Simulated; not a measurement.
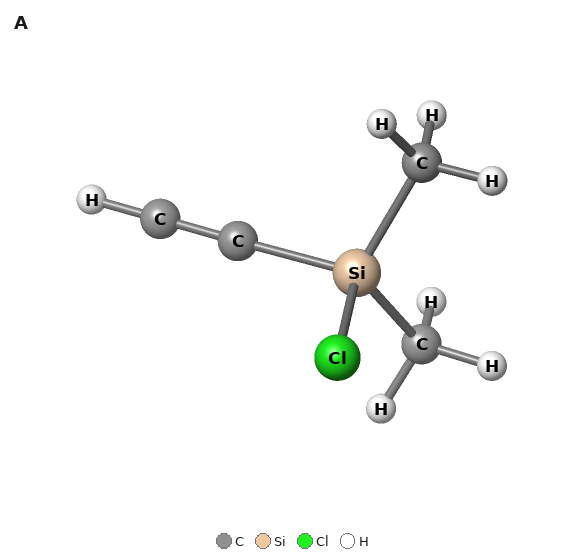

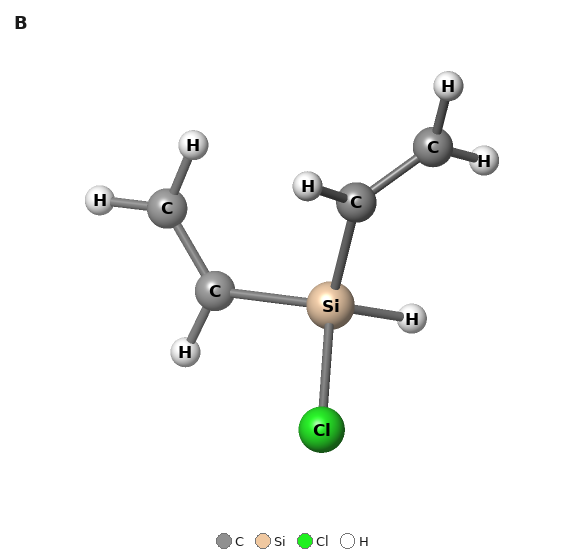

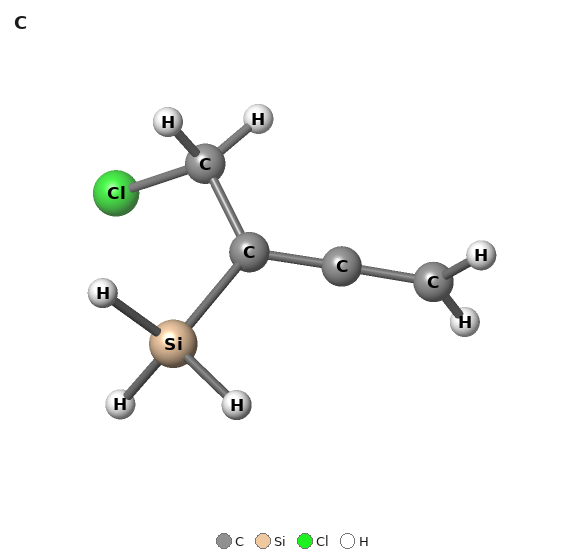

3 stationary structures of one formula. Geometries: PBE0-D4/def2-TZVP. Electronic energies: CCSD(T)/CBS (MP2 limit from def2-TZVPP and def2-QZVPP plus CCSD(T) − MP2), without zero-point energy. No frequency run is at hand to confirm each as a minimum. Each is one conformer, not always the lowest.

Are they conformers, stereoisomers or constitutional isomers?

They are constitutional isomers of C4H7ClSi: A `C#C[Si](C)(C)Cl`, B `C=C[SiH](Cl)C=C`, C `C=C=C([SiH3])CCl`.

Rank them by energy, lowest first.

A is lowest; B lies 48.2 kJ/mol above it, C lies 267.5 kJ/mol above it.
